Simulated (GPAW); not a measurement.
# Cu chain with one O atom in line: one junction, four ways to compute it

The conductance of a Cu chain with one O atom in line at zero bias, for electrons of each energy, on one geometry (GPAW), by PBE and DZP basis; PBE and SZP basis; PBE and SZ basis; revPBE and DZP basis. SZ, SZP and DZP are atomic-orbital bases of growing size. The atoms stand where they were built, without relaxation. Both spins are treated alike.

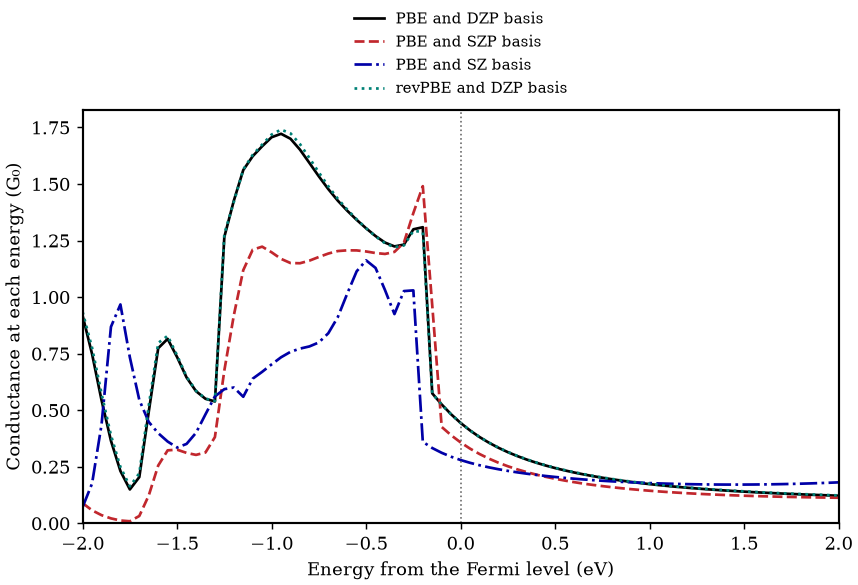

```
                 run  conductance at the Fermi level (G₀ = 2e²/h)
   PBE and DZP basis                                        0.444
   PBE and SZP basis                                        0.358
    PBE and SZ basis                                        0.280
revPBE and DZP basis                                        0.443
```

At the Fermi level the largest conductance, 0.444 G₀ (PBE and DZP basis), is 1.6 times the smallest, 0.280 G₀ (PBE and SZ basis). The largest difference from the first one anywhere in the window is 1.0 G₀. Peaks and dips narrower than the step between energies can be missed or misdrawn.

Measured cost of this study's runs, whether or not they are used above (GPAW, transmission, Cu10O, 11 atoms, k-mesh 1×1×3, transverse mesh 1×1), all on 1 thread of Arm Neoverse V2, shared host:

| level | basis | wall time |
| --- | --- | --- |
| PBE, LCAO | dzp | 44 s |
| PBE, LCAO | szp(dzp) | 45 s |
| PBE, LCAO | sz(dzp) | 39 s |
| revPBE, LCAO | dzp | 41 s |
